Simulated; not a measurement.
**Single-point calculation of SnCl$_{3}$**

- system: SnCl$_{3}$, multiplicity 2
- method: SVWN5/def2-SVP, UKS, core potentials def2-SVP

The geometry was optimised with r2SCAN/def2-SVP.

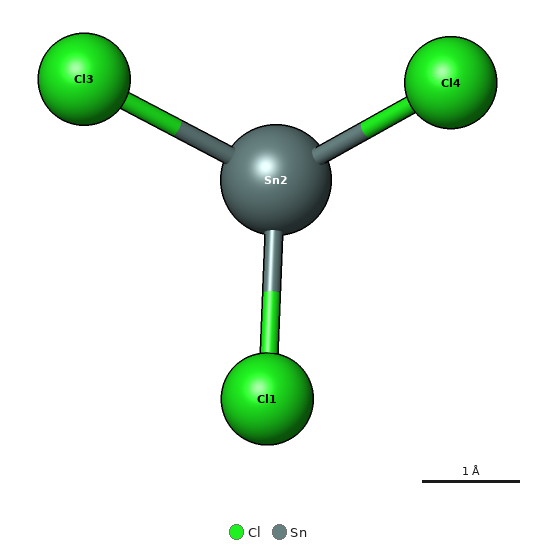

Figure 1. The structure (ball-and-stick view, seen on its broad side; atoms are numbered from 1 in the order of the input). Sticks mark near contacts. Bond lengths as drawn: Cl–Sn 2.37 Å.

### Input
```yaml
crystal:
  periodic: [false, false, false]
  atoms:
    - {symbol: Cl, position_ang: [-1.124136, -0.172920, 2.048999]}
    - {symbol: Sn, position_ang: [0.018825, 0.073268, -0.013122]}
    - {symbol: Cl, position_ang: [1.941435, -1.310944, 0.069043]}
    - {symbol: Cl, position_ang: [-1.395905, -0.773034, -1.716510]}
basis:
  gaussian:
    orbitals: def2-SVP
magnetization:
  spin_polarized: true
  initial_magnetization: 1
hamiltonian:
  xc: {name: SVWN5}
```

Run on 1 thread of Arm Neoverse V1, 24 GiB of memory available, shared host.

Run as:
```bash
dft run input.yaml --threads 1 --pin off --max-ram 3480MiB --events-out events.jsonl --progress --plain --runs-dir runs
```

### What the program printed
```
Functional definition: SVWN5
  name "SVWN5"
  exchange = slater_x
  correlation = vwn5_c
876 factors; their error is unknown
mean field evaluation 1: about -43259.4628 eV, gradient 1.5e1 eV
mean field evaluation 2: about -43255.1548 eV, gradient 3.0e1 eV
mean field evaluation 4: about -43260.6568 eV, gradient 7.7e-1 eV
mean field evaluation 8: about -43260.6233 eV, gradient 4.9e-2 eV
mean field evaluation 16: about -43258.1806 eV, gradient 7.7e0 eV
mean field evaluation 32: about -43258.6533 eV, gradient 1.1e-2 eV
mean field evaluation 64: about -43259.0054 eV, gradient 3.0e0 eV
mean field -43260.62328917 eV, -1589.7985827734 hartree, gradient 2.2e-5 eV, S^2 0.750851; 5 other end points of the search recorded, 0 dependent functions left out
reference -43260.62331976 eV, -1589.7985838976 hartree; 37, 36 occupied and 43, 44 virtual orbitals, 876 factors
Total energy: -43260.62331976 eV, -1589.7985838976 hartree
```

### Key numbers

- outcome: converged
- total energy: −1589.798584 hartree
- basis functions: 80
- ⟨S²⟩: 0.751
- SCF solution under orbital rotations: stable
- wall time: 6.6 s
- peak memory: 0.16 GiB
